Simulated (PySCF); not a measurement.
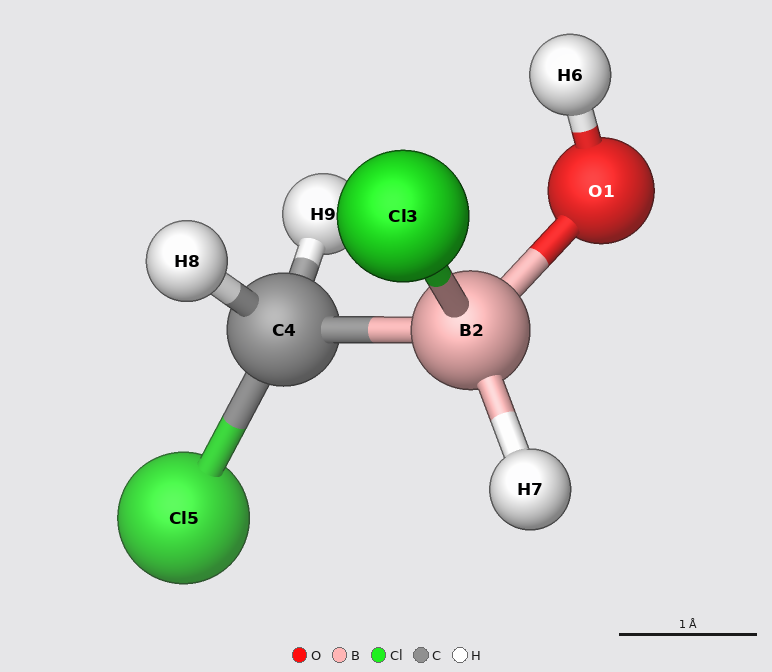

Atoms carry their numbers in the input. The species has charge −1 and is a spin singlet. Geometry: a frame of a GFN2-xTB molecular-dynamics simulation, not a minimum.

List the bonds and their lengths.

```json
{"bond": "O1–B2", "length (Å)": "1.526", "order": "single"}
{"bond": "O1–H6", "length (Å)": "0.929", "order": "single"}
{"bond": "B2–Cl3", "length (Å)": "1.947", "order": "single"}
{"bond": "B2–C4", "length (Å)": "1.679", "order": "single"}
{"bond": "B2–H7", "length (Å)": "1.324", "order": "single"}
{"bond": "C4–Cl5", "length (Å)": "1.800", "order": "single"}
{"bond": "C4–H8", "length (Å)": "1.112", "order": "single"}
{"bond": "C4–H9", "length (Å)": "1.035", "order": "single"}
```

Time and hardware: the PBE0/pcSseg-1 NMR shielding run behind this (9 atoms in its input) took 18 s of wall time on one thread (processor not recorded).
